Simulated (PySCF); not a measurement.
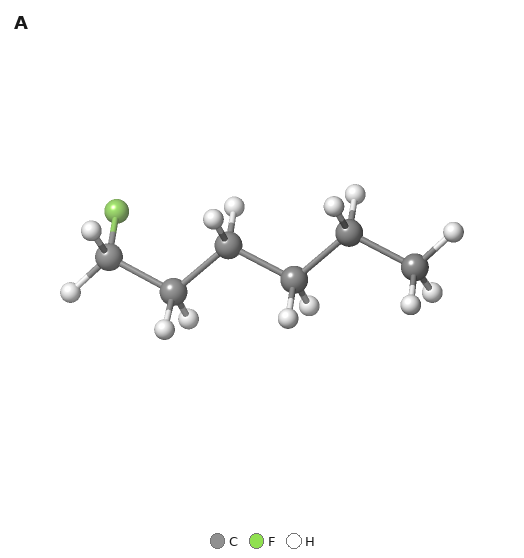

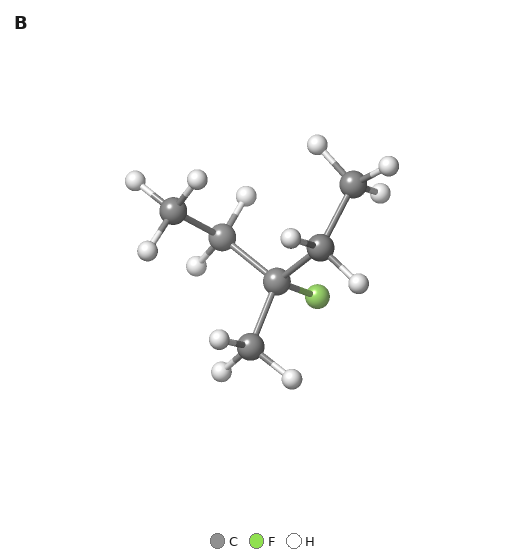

2 stationary structures of one formula. Geometries: PBE0-D3(BJ)/def2-SVP. Electronic energies: PBE0-D3(BJ)/def2-SVP (PySCF 2.14.0), without zero-point energy. No frequency run is at hand to confirm each as a minimum. Each is one conformer, not always the lowest.

Are they conformers, stereoisomers or constitutional isomers?

They are constitutional isomers of C6H13F: A `CCCCCCF`, B `CCC(C)(F)CC`.

Rank them by energy, lowest first.

B is lowest; A lies 30.8 kJ/mol above it.

The PBE0-D3(BJ)/def2-SVP geometry optimisation behind this (20 atoms in its input) took 38 s on one thread (processor not recorded).
